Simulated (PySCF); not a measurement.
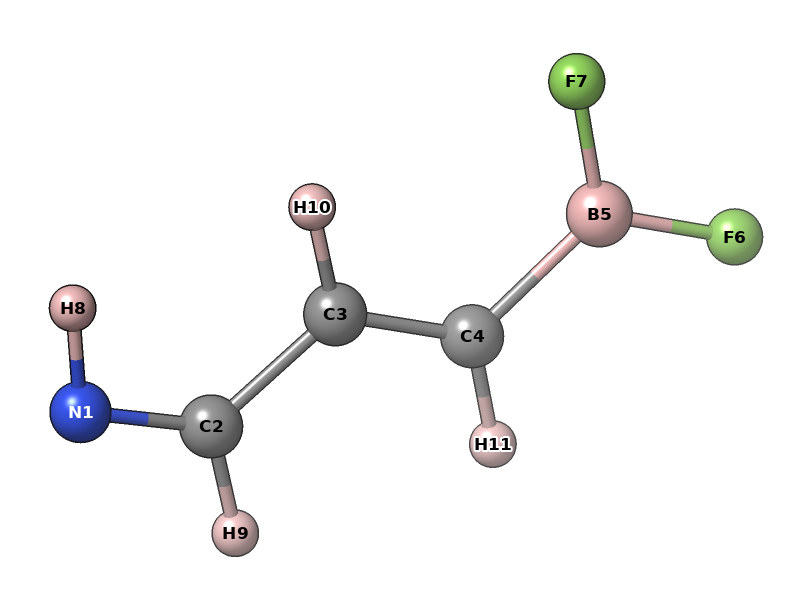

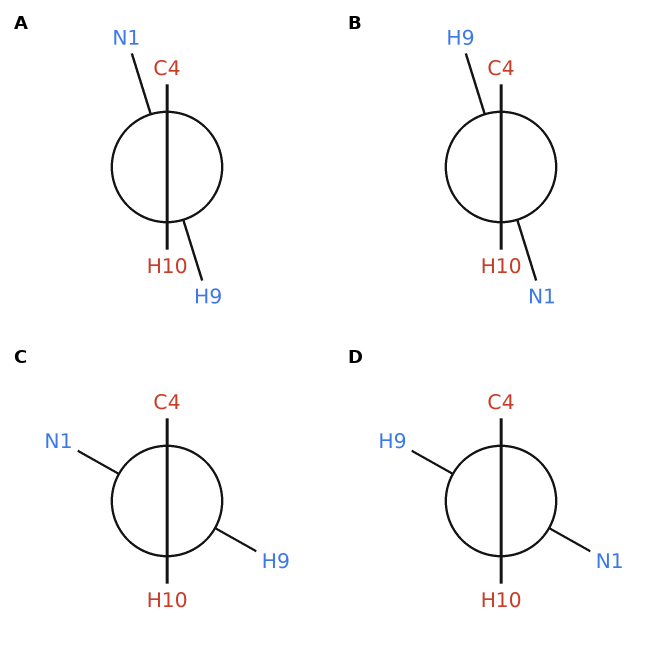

Distant atoms are faded towards the background colour. Bonds that would overlap in a projection are set slightly apart. The geometry was computed by an optimisation with PBE0-D3(BJ)/def2-SVP. No frequency run is at hand to confirm it as a minimum.

### Which Newman projection shows the view along C3–C2, with C3 in front?

B. The torsion angle C4–C3–C2–N1 is 179°, antiperiplanar (anti).

Run time: the PBE0-D3(BJ)/def2-SVP geometry optimisation behind this (11 atoms in its input) took 46 s of wall time on one thread of Arm Neoverse V2, with a peak memory of 0.5 GiB. The host was shared with other jobs.
